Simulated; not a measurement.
C3H10HfO

The calculation's input:

```
crystal:
  periodic: [false, false, false]
  atoms:
    - {symbol: C, position_ang: [-1.884785, -0.698080, 0.650085]}
    - {symbol: Hf, position_ang: [0.024921, 0.358520, 0.216465]}
    - {symbol: C, position_ang: [1.697818, -1.012856, 0.738011]}
    - {symbol: C, position_ang: [0.113705, 0.732348, -1.975188]}
    - {symbol: O, position_ang: [0.145469, 1.994897, 1.197260]}
    - {symbol: H, position_ang: [-2.233489, -0.582439, 1.682121]}
    - {symbol: H, position_ang: [-1.769009, -1.774865, 0.464920]}
    - {symbol: H, position_ang: [-2.691593, -0.346172, -0.005993]}
    - {symbol: H, position_ang: [1.837682, -1.755052, -0.059916]}
    - {symbol: H, position_ang: [2.658068, -0.504562, 0.879005]}
    - {symbol: H, position_ang: [1.488141, -1.570443, 1.659888]}
    - {symbol: H, position_ang: [1.148573, 0.856463, -2.319370]}
    - {symbol: H, position_ang: [-0.442031, 1.620787, -2.295002]}
    - {symbol: H, position_ang: [-0.304056, -0.125444, -2.520056]}
    - {symbol: H, position_ang: [0.210587, 2.806889, 1.687780]}
basis:
  gaussian: {orbitals: def2-TZVPP}
hamiltonian: {xc: pbe0, dispersion: d4}
output: {orbitals: {seedname: orbitals}}
```

Run with:

```sh
dft run in.yaml --threads 4 --pin off --events-out ev --progress --plain --max-ram 11315MiB
```

Geometry: PBE0-D4/def2-TZVP; core potentials replace the inner electrons of Hf.

These are results of an electronic-structure code, RKS PBE0-D4/def2-TZVPP, not measurements.

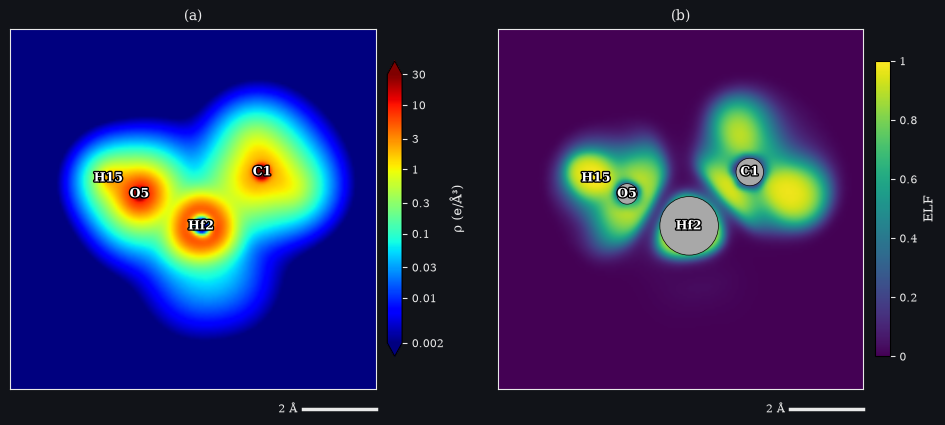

Figure 1. (a) electron density; (b) electron localisation function on the plane of atoms C1, Hf2 and O5. Grey discs cover the atomic cores in the ELF map.

What does the map show?

- The section cuts through C, Hf, O and H sites.
- Hf–O (1.91 Å): ρ at the midpoint is about 0.88 e/Å³; the ELF peaks at about 0.80 in the valence shell of O, 0.5 Å from its nucleus, and drops to about 0.20 between the two atoms.
- C–Hf (2.23 Å): ρ at the midpoint is about 0.68 e/Å³; the ELF peaks at about 0.95 in the valence shell of C, 0.7 Å from its nucleus, and is about 0.50 at the midpoint.
- O–H (0.95 Å): ρ is about 3.9 e/Å³ halfway; the ELF climbs to about 1 towards the hydrogen, as it does in any bond to H; a covalent bond by its length.

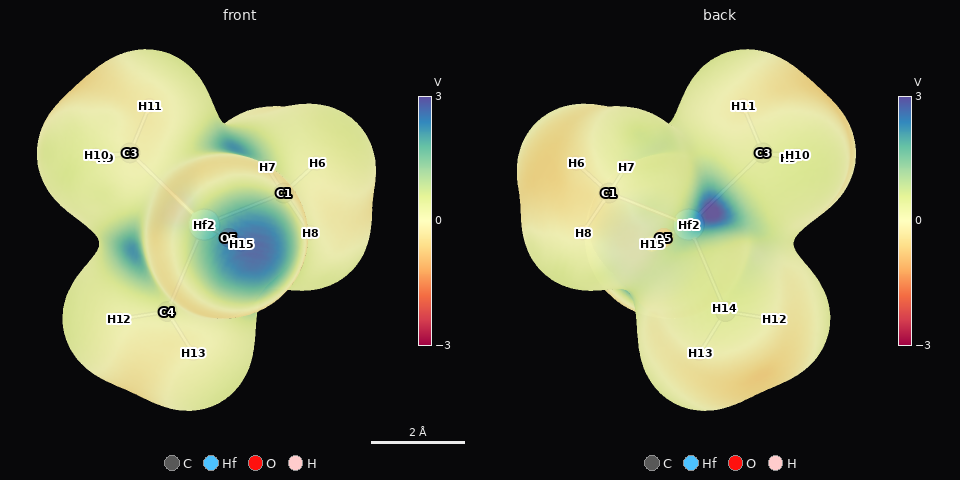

Figure 2. The electrostatic potential painted on the density surface at 0.002 e/bohr³, seen from the front and from behind; the colour scale runs from red (negative) to blue (positive).

Where is the surface potential most negative and most positive?

The most negative region (about −0.6 V) lies over C1, C3 and C4, the most positive (about +2.7 V) over Hf2 and H15.

Timing: the PBE0-D4/def2-TZVPP single point behind this (15 atoms in its input) took 5.5 s on 4 threads of Arm Neoverse V1. The host was shared, and the program was a development build.
